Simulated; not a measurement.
## Single-point calculation, with input and output: ZrHSe2

System: ZrHSe2 (slab, 4 atoms in the cell).
Method: DFT, PBE, dispersion d3bj, plane waves, PAW, PAW set soft_1, spin-polarised.

Figures and captions count atoms from 1; the log counts them from 0 in places.

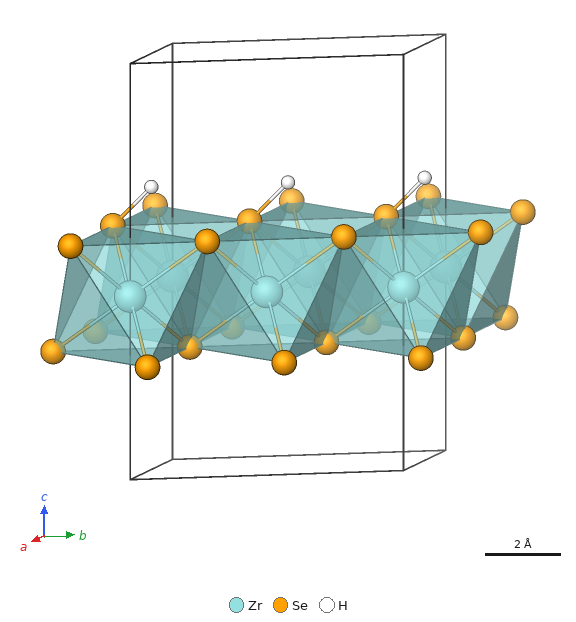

Figure 1. The input geometry (polyhedral view of the 1 × 2 repeat of the cell, with the vacuum cut short, seen slightly off an axis; polyhedra are completed across the faces of the cell).

## The input
```yaml
crystal:
  lattice:
    - [3.7546338431, 0.0, 0.0]
    - [-1.8773169215, 3.2516082901, 0.0]
    - [0.0, 0.0, 18.6876060375]
  atoms:
    - { symbol: Zr, position: [0.0, 0.0, 0.2993322423] }
    - { symbol: Se, position: [0.3333333333, 0.6666666667, 0.3846188764] }
    - { symbol: Se, position: [0.6666666667, 0.3333333333, 0.2140456082] }
    - { symbol: H, position: [0.5, 1.0, 0.4437153745], spin: 1.0 }
  symmetry: { detect: false }
kpoints:
  mp_grid: { grid: [9, 9, 1] }
hamiltonian:
  xc: pbe
  pseudopotentials: { kind: paw, paw: { folder: soft_1 } }
  dispersion: d3bj
scf:
  occupations: { method: gaussian, width: 0.05 }
output:
  forces: true
  eigenvalues: true
magnetization:
  spin_polarized: true
efield:
  axis: 3
  dipole_correction: true
  ramp_width: 0.04
```

Run as:
```bash
dft run input.yaml --threads 1 --pin off --max-ram 3072MiB --backend cpu --events-out ev --progress --plain --runs-dir out
```

## Log
```
Engine: dft, x86_64-unknown-linux-gnu
Pseudopotentials: kind: paw
Pseudopotential: Zr, paw, valence charge 12, recommended cutoff 420 eV (normal), [file]
Pseudopotential: Se, paw, valence charge 16, recommended cutoff 420 eV (normal), [file]
Pseudopotential: H, paw, valence charge 1, recommended cutoff 420 eV (normal), [file]
Functional definition: PBE
  parameter kappa = 0.804
  parameter beta = 0.06672455060314922
  exchange = pbe_x(kappa = kappa, mu = beta*pi^2/3)
  correlation = pbe_c(beta = beta)
Crystal: 4 atoms, lattice volume = 228.149 Å³
Basis set: ecut = 420 eV, 4515 PW (Γ), exchange–correlation on 54×54×250 points (8 copies of the dense FFT grid, shifted against one another)
Bands: 28, of which v1, the nominal top of the filled ones, is band 23 counted from 1 (22 counted from 0)
Symmetry: 1 space group operations
k-points: 41 of 81 (time reversal used)
Non-local potential: Zr, projectors of the file, l = 0: 3, l = 1: 2, l = 2: 2, l = 3: 1
Non-local potential: Se, projectors of the file, l = 0: 2, l = 1: 2, l = 2: 3, l = 3: 1
Non-local potential: H, projectors of the file, l = 0: 2, l = 1: 1
PAW form: soft (Blöchl's): semilocal exchange-correlation on the pseudo side does not see the compensation charge
PAW one-centre angular grid: Zr, 590 points (default); XC on 64 Gauss nodes
PAW one-centre angular grid: Se, 590 points (default); XC on 64 Gauss nodes
PAW one-centre angular grid: H, 110 points (default); XC on 64 Gauss nodes
Initial density: superposition of atomic densities (neutral atoms: chi_scale 0, normalization atom)
Starting moments: Σ|m| = 1 μB on 1 of 4 sites
Initial wavefunctions: pseudopotential atomic-orbital guess
Functional: x = pbe(κ = 0.804, μ = 0.2195149727645171), c = pbe(β = 0.06672455060314922)
SCF iter   1: F=—  HF=-15141.221993 eV  |F-HF|=—  |Δ(HF+E_count)|=         —  Δρ=1.38e-2 (↑1.38e-2 ↓1.38e-2)  dr2=2.72e0  dr2_m=1.96e-1  M=0.330 μB ∫|m|=0.513 μB  β_m=0.30  ethr=3.10e-3  p=-0.000 e·Å  D=-1.23e-5 V/Å  ΔV_dip=0.00 eV  dr2_dipole=4.82e-1  V_vac-E_F(+/−)=5.73/5.73 eV  ⟨swp⟩=8.8  Hψ=11181  notcnv=0
efield: sawtooth ramp at fractional position 0.8089 (placed from the atoms, in the widest stretch of the axis that holds none; the zero of the levels goes with the place), width 0.0400; the density the first Hamiltonian is built on has a dipole p = -0.000 e·Å; the dipole correction subtracts the counter field D = -1.23e-5 V/Å, which shifts the + side's vacuum level by +0.00 eV against the − side's; the planar-averaged density in the ramp window peaks in size at 6.5e-6 e/Å³
preconditioner: auto → LDOS  [metal: Δε(μ)=0.008 eV  Ē_g=8.749 eV  σ=0.050 eV  W_gap=0.09  n_scr=42 (ndim 8)  ℏωp=10.1 eV  f_vac=0.621  D(μ)=3.22/eV (n_scr^D=8)]
spin=Collinear: LDOS preconditioning applied to the charge; magnetization (m = ρ↑ − ρ↓) channel mixes plain (no charge-response kernel on spin).
SCF iter   2: F=—  HF=-15141.189631 eV  |F-HF|=—  |Δ(HF+E_count)|=   3.24e-2  Δρ=1.07e-2 (↑1.03e-2 ↓1.07e-2)  dr2=1.46e0  dr2_m=1.29e-1  M=0.330 μB ∫|m|=0.463 μB  β_m=0.30  ethr=3.10e-3  p=0.004 e·Å  D=3.48e-3 V/Å  ΔV_dip=-0.06 eV  dr2_dipole=3.44e-1  V_vac-E_F(+/−)=5.27/5.33 eV  ⟨swp⟩=2.5  Hψ=3651  notcnv=0  defer=97  κ⁻¹=1.0e0(r=1)
SCF iter   3: F=—  HF=-15141.086419 eV  |F-HF|=—  |Δ(HF+E_count)|=   1.03e-1  Δρ=6.99e-3 (↑6.99e-3 ↓6.31e-3)  dr2=2.40e-1  dr2_m=7.61e-2  M=0.386 μB ∫|m|=0.478 μB  β_m=0.30  ethr=3.10e-3  p=0.037 e·Å  D=2.90e-2 V/Å  ΔV_dip=-0.54 eV  dr2_dipole=9.01e-2  V_vac-E_F(+/−)=4.16/4.71 eV  ⟨swp⟩=2.9  Hψ=3313  notcnv=0  defer=97  κ⁻¹=1.3e-2(r=2)
SCF iter   4: F=—  HF=-15141.123113 eV  |F-HF|=—  |Δ(HF+E_count)|=   3.67e-2  Δρ=5.38e-3 (↑5.38e-3 ↓4.29e-3)  dr2=2.54e-2  dr2_m=4.49e-2  M=0.409 μB ∫|m|=0.479 μB  β_m=0.30  ethr=5.33e-4  p=0.087 e·Å  D=6.88e-2 V/Å  ΔV_dip=-1.29 eV  dr2_dipole=6.14e-3  V_vac-E_F(+/−)=3.55/4.84 eV  ⟨swp⟩=2.7  Hψ=3756  notcnv=0  defer=93  κ⁻¹=3.2e-3(r=3)
SCF iter   5: F=—  HF=-15141.158436 eV  |F-HF|=—  |Δ(HF+E_count)|=   3.53e-2  Δρ=4.13e-3 (↑4.13e-3 ↓3.39e-3)  dr2=9.35e-3  dr2_m=2.77e-2  M=0.411 μB ∫|m|=0.470 μB  β_m=0.30  ethr=5.63e-5  p=0.100 e·Å  D=7.90e-2 V/Å  ΔV_dip=-1.48 eV  dr2_dipole=1.06e-3  V_vac-E_F(+/−)=3.44/4.91 eV  ⟨swp⟩=2.5  Hψ=3198  notcnv=0  defer=93  κ⁻¹=1.5e-3(r=4)
SCF iter   6: F=—  HF=-15141.180263 eV  |F-HF|=—  |Δ(HF+E_count)|=   2.18e-2  Δρ=2.94e-3 (↑2.94e-3 ↓2.78e-3)  dr2=4.48e-4  dr2_m=1.69e-2  M=0.411 μB ∫|m|=0.461 μB  β_m=0.30  ethr=2.08e-5  p=0.110 e·Å  D=8.75e-2 V/Å  ΔV_dip=-1.64 eV  dr2_dipole=1.57e-5  V_vac-E_F(+/−)=3.36/5.00 eV  ⟨swp⟩=2.2  Hψ=3217  notcnv=0  defer=93  κ⁻¹=4.2e-5(r=5)
SCF iter   7: F=—  HF=-15141.193259 eV  |F-HF|=—  |Δ(HF+E_count)|=   1.30e-2  Δρ=2.32e-3 (↑2.32e-3 ↓2.23e-3)  dr2=2.03e-4  dr2_m=1.08e-2  M=0.409 μB ∫|m|=0.454 μB  β_m=1.20  ethr=9.95e-7  p=0.111 e·Å  D=8.83e-2 V/Å  ΔV_dip=-1.65 eV  dr2_dipole=1.36e-5  V_vac-E_F(+/−)=3.34/4.99 eV  ⟨swp⟩=3.9  Hψ=5060  notcnv=0  defer=91
Mixer restart at iter 7: flushing history
spin-set hold released at iteration 7 (site moments contracting): the magnetisation degrees of freedom join the quasi-Newton model from the next iteration; the mixer history was flushed
SCF iter   8: F=—  HF=-15141.213525 eV  |F-HF|=—  |Δ(HF+E_count)|=   2.03e-2  Δρ=6.37e-4 (↑6.37e-4 ↓5.31e-4)  dr2=1.26e-3  dr2_m=5.98e-4  M=0.405 μB ∫|m|=0.432 μB  β_m=0.34  ethr=4.52e-7  p=0.111 e·Å  D=8.83e-2 V/Å  ΔV_dip=-1.65 eV  dr2_dipole=2.44e-4  V_vac-E_F(+/−)=3.33/4.98 eV  ⟨swp⟩=4.5  Hψ=5500  notcnv=0  defer=91
density mixer auto → msr1: a metal under ldos (density of states about μ 0.98 of a free-electron gas's, 42 screened modes)
SCF iter   9: F=—  HF=-15141.215018 eV  |F-HF|=—  |Δ(HF+E_count)|=   1.49e-3  Δρ=4.33e-4 (↑4.33e-4 ↓3.27e-4)  dr2=9.64e-4  dr2_m=2.28e-4  M=0.404 μB ∫|m|=0.428 μB  β_m=0.67  ethr=4.52e-7  p=0.112 e·Å  D=8.87e-2 V/Å  ΔV_dip=-1.66 eV  dr2_dipole=1.99e-4  V_vac-E_F(+/−)=3.32/4.98 eV  ⟨swp⟩=2.2  Hψ=3224  notcnv=0  defer=91
SCF iter  10: F=—  HF=-15141.216146 eV  |F-HF|=—  |Δ(HF+E_count)|=   1.13e-3  Δρ=1.39e-4 (↑1.39e-4 ↓7.68e-5)  dr2=2.60e-4  dr2_m=1.20e-5  M=0.402 μB ∫|m|=0.422 μB  β_m=0.70  ethr=4.52e-7  p=0.113 e·Å  D=8.99e-2 V/Å  ΔV_dip=-1.68 eV  dr2_dipole=7.20e-5  V_vac-E_F(+/−)=3.30/4.98 eV  ⟨swp⟩=3.0  Hψ=4178  notcnv=0  defer=91
SCF iter  11: F=—  HF=-15141.216145 eV  |F-HF|=—  |Δ(HF+E_count)|=   1.81e-6  Δρ=3.62e-5 (↑3.60e-5 ↓3.62e-5)  dr2=3.08e-5  dr2_m=5.41e-7  M=0.402 μB ∫|m|=0.420 μB  β_m=0.72  ethr=4.52e-7  p=0.115 e·Å  D=9.09e-2 V/Å  ΔV_dip=-1.70 eV  dr2_dipole=4.34e-6  V_vac-E_F(+/−)=3.29/4.98 eV  ⟨swp⟩=2.0  Hψ=2898  notcnv=0  defer=91
SCF iter  12: F=—  HF=-15141.216122 eV  |F-HF|=—  |Δ(HF+E_count)|=   2.31e-5  Δρ=1.75e-5 (↑1.72e-5 ↓1.75e-5)  dr2=1.07e-6  dr2_m=4.41e-7  M=0.402 μB ∫|m|=0.420 μB  β_m=0.77  ethr=6.84e-8  p=0.115 e·Å  D=9.11e-2 V/Å  ΔV_dip=-1.70 eV  dr2_dipole=1.19e-7  V_vac-E_F(+/−)=3.28/4.98 eV  ⟨swp⟩=2.0  Hψ=3932  notcnv=0  defer=94
SCF iter  13: F=—  HF=-15141.216124 eV  |F-HF|=—  |Δ(HF+E_count)|=   2.63e-6  Δρ=6.56e-6 (↑6.56e-6 ↓5.97e-6)  dr2=1.30e-7  dr2_m=5.31e-8  M=0.402 μB ∫|m|=0.421 μB  β_m=0.83  ethr=2.39e-9  p=0.115 e·Å  D=9.11e-2 V/Å  ΔV_dip=-1.70 eV  dr2_dipole=4.45e-11  V_vac-E_F(+/−)=3.28/4.98 eV  ⟨swp⟩=2.0  Hψ=3986  notcnv=0  defer=94
SCF iter  14: F=—  HF=-15141.216125 eV  |F-HF|=—  |Δ(HF+E_count)|=   5.18e-7  Δρ=2.02e-6 (↑2.02e-6 ↓1.72e-6)  dr2=2.37e-8  dr2_m=3.76e-9  M=0.402 μB ∫|m|=0.421 μB  β_m=0.79  ethr=2.22e-10  p=0.115 e·Å  D=9.11e-2 V/Å  ΔV_dip=-1.70 eV  dr2_dipole=8.14e-10  V_vac-E_F(+/−)=3.28/4.98 eV  ⟨swp⟩=14.0  Hψ=12138  notcnv=0
SCF iter  15: F=—  HF=-15141.216125 eV  |F-HF|=—  |Δ(HF+E_count)|=   2.56e-8  Δρ=6.51e-7 (↑6.51e-7 ↓4.73e-7)  dr2=1.35e-9  dr2_m=4.86e-10  M=0.402 μB ∫|m|=0.421 μB  β_m=0.90  ethr=5.26e-11  p=0.115 e·Å  D=9.11e-2 V/Å  ΔV_dip=-1.70 eV  dr2_dipole=1.01e-10  V_vac-E_F(+/−)=3.28/4.98 eV  ⟨swp⟩=5.1  Hψ=7490  notcnv=0
SCF iter  16: F=-15141.216125 eV  HF=-15141.216125 eV  |F-HF|=2.26e-10  |Δ(HF+E_count)|=   3.15e-9  Δρ=1.66e-7 (↑1.66e-7 ↓1.35e-7)  dr2=1.97e-10  dr2_m=1.29e-11  M=0.402 μB ∫|m|=0.421 μB  ethr=3.01e-12  p=0.115 e·Å  D=9.11e-2 V/Å  ΔV_dip=-1.70 eV  dr2_dipole=1.20e-13  V_vac-E_F(+/−)=3.28/4.98 eV  ⟨swp⟩=3.6  Hψ=5719  notcnv=0
SCF 1 converged in 16 iterations: F = -15141.216125 eV  dr2 = 1.97e-10
  greatest PAW one-centre occupation: 1.000 electrons in one spin orbital (limit 2), on the Se atom at site 1 (counted from 0), in its partial waves of l = 2
```

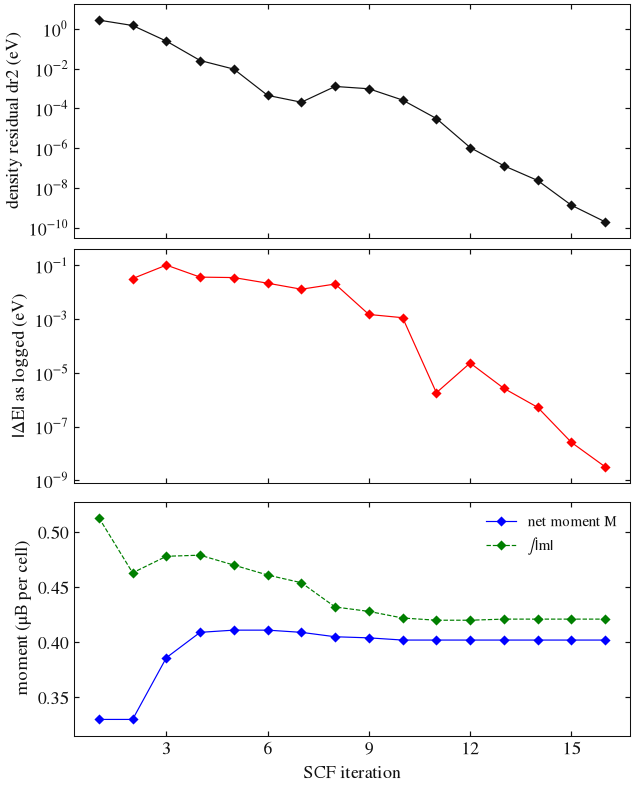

Figure 2. Convergence of the self-consistent field: density residual dr2, size of the energy change and magnetic moment against the SCF iteration. The residual comes down, with one marked jump up, by a factor of about 6, at step 8. The net moment stays at 0.4 μB per cell.

```
SCF converged after 16 iterations
Magnetization: 0.4020 μB (22.7010 up, 22.2990 down)
Absolute magnetization: 0.4215 μB (∫|ρ↑−ρ↓|, with the PAW one-centre terms)
Spin contamination: 0.0017 ħ² per cell (⟨S²⟩ above its minimum at these occupations)
Per-site moments (μB) at R_I (Å): [(0.15356246920196223, 1.1098703126653822), (0.002183381583177732, 0.638297683013738), (0.009654951900009675, 1.1098703126653824), (0.03920354445939232, 0.638297683013738)]
Free energy (F): -15141.216125 eV
Harris-Foulkes:  -15141.216125 eV  (|F-HF|=2.26e-10)
Internal energy: -15141.213414 eV  (E = F + TS)
E sigma→0 (E₀):  -15141.214769 eV
Entropy (-TS):   -0.002711 eV (-0.678 meV/atom)
Fermi energy:    0.613313 eV
Dipole field:    D = 0.091131 V/Å  (p = 0.114901 e·Å, saw-weighted, corrected)
Work function:   Φ+ = 3.2805 eV   Φ− = 4.9837 eV
Levels:          The Fermi level and band energies are counted from a zero that moves with the ramp; work functions are not
--- Per-component energies (eV) ---
  E_band       = -1305.302765
  E_kinetic    = 552.298603
  E_local      = -30601.897451  (includes V_loc(G=0)·N_el)
  E_nonlocal   = -634.097824
  E_hartree    = 15111.799596
  E_xc         = -334.649940
  E_vxc        = -376.166323  (∫ρ·V_xc dr)
  E_paw        = -7224.460056  (= ΣΔE_a)
  E_vpaw       = -471.066113  (= ΣTr[D̂ρ^β])
  E_aug_tail   = -0.001646  (compensation charges beyond the density's cutoff)
  E_efield     = 0.005236  (sawtooth field / dipole correction)
  E_vefield    = 2.029038  (∫n·V_field dr)
  E_ewald      = 7990.687198
  E_disp       = -0.897129  (pairwise vdW)
  E_smearing   = -0.002711  (= −TS)
  E_closure    = 0.000000  (closes the sum)
  Σ components = -15141.216125   (vs F -15141.216125, Δ=0.00e0)
--- Forces (eV/Å), atoms counted from 1 ---
  atom   1  Zr    -0.00000000    -0.41642671    -1.56865132
  atom   2  Se     0.00000000     0.84287506     1.32097842
  atom   3  Se    -0.00000001     0.16856902     0.24134221
  atom   4  H      0.00000000    -0.59501989     0.00633841
  max |Σ_I F_I| component: 7.72e-6 eV/Å
--- Band table (eV; the first three rows and the last of 82) ---
  k-point 0 ↑: bands = ["-49.1661", "-48.3913", "-48.3330", "-48.3313", "-48.2099", "-48.2034", "-46.8381", "-46.8323", "-46.8297", "-46.8219", "-46.8182", "-27.2634", "-27.1819", "-27.1480", "-14.5267", "-12.4335", "-6.4459", "-3.4760", "-2.9467", "-2.4134", "-0.8176", "-0.4797", "0.9764", "1.0035", "1.0568", "2.2895", "3.2373", "4.1517"]
  k-point 1 ↑: bands = ["-49.1650", "-48.3909", "-48.3330", "-48.3312", "-48.2098", "-48.2034", "-46.8380", "-46.8322", "-46.8298", "-46.8218", "-46.8182", "-27.2580", "-27.2067", "-27.1535", "-14.4478", "-12.3860", "-6.4384", "-3.7409", "-2.9182", "-2.2702", "-1.3523", "-0.7992", "0.8771", "1.0644", "1.3578", "2.4682", "3.2639", "4.1371"]
  k-point 2 ↑: bands = ["-49.1622", "-48.3899", "-48.3329", "-48.3309", "-48.2097", "-48.2034", "-46.8376", "-46.8320", "-46.8298", "-46.8216", "-46.8183", "-27.2764", "-27.2365", "-27.1672", "-14.2461", "-12.2536", "-6.4941", "-4.0993", "-2.9013", "-2.7373", "-1.6124", "-1.2046", "0.5921", "0.8280", "1.9204", "2.6456", "3.8970", "4.1404"]
  k-point 40 ↓: bands = ["-49.0433", "-48.3887", "-48.3322", "-48.3304", "-48.2025", "-48.1981", "-46.8365", "-46.8305", "-46.8268", "-46.8208", "-46.8169", "-27.2040", "-27.0977", "-27.0662", "-13.9221", "-11.9593", "-6.2034", "-4.5487", "-3.4791", "-3.0422", "-2.1939", "-1.6757", "0.5156", "1.7410", "2.8312", "3.1438", "4.3188", "4.9268"]
```

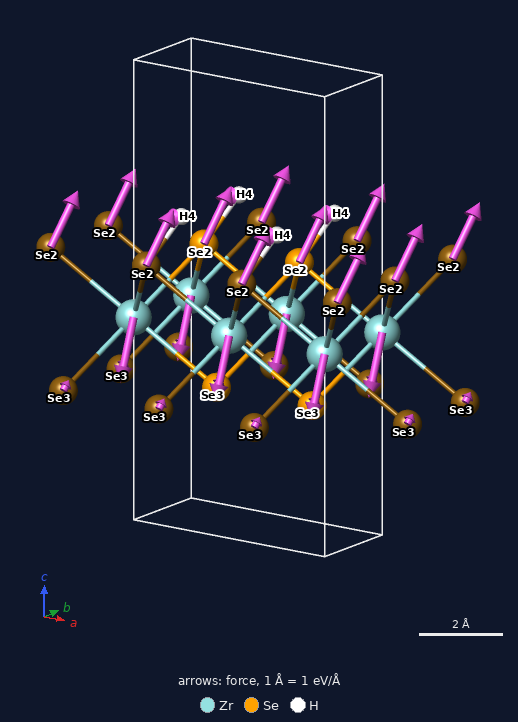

Figure 3. Forces on the atoms as pink arrows (ball-and-stick view of the 2 × 1 repeat of the cell, with the vacuum cut short, seen slightly off an axis; neighbours outside the cell are drawn fainter; atoms are numbered from 1 in the order of the input). The largest act on Zr1 (1.62 eV/Å); Se2 (1.57 eV/Å); H4 (0.60 eV/Å). The geometry is not a stationary point of this energy.

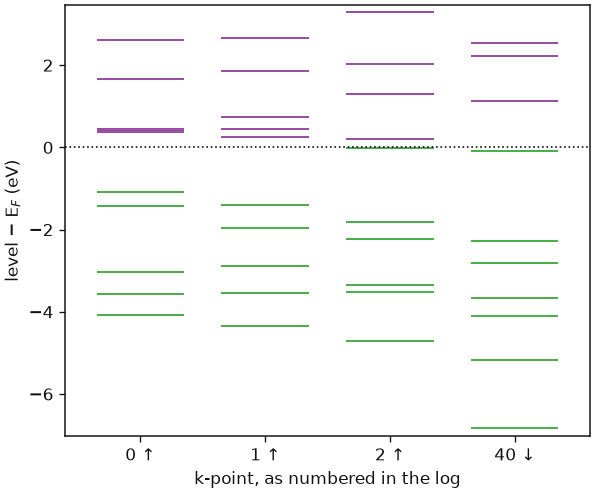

Figure 4. Kohn–Sham levels near the Fermi level (dotted) at the few k-points that the log prints; levels within 0.02 eV of each other stand side by side. The system is metallic on the full mesh.

## Summary

- outcome: converged
- electrons treated: 45
- free energy: −15141.2161 eV
- Fermi energy: 0.613 eV
- gap on the k-point mesh: none (metallic)
- net moment of the cell: 0.40 μB
- integrated absolute moment: 0.42 μB
- largest force (length of the vector): 1.623 eV/Å
- hardware: 1 thread of Intel Xeon (Sapphire Rapids), 32 GiB of memory available, shared host
- wall time: 51 s
- peak memory: 0.73 GiB

## Notes

Settings chosen away from the usual ones: crystal.symmetry set to {"detect": false}; basis.ecutwfc removed.
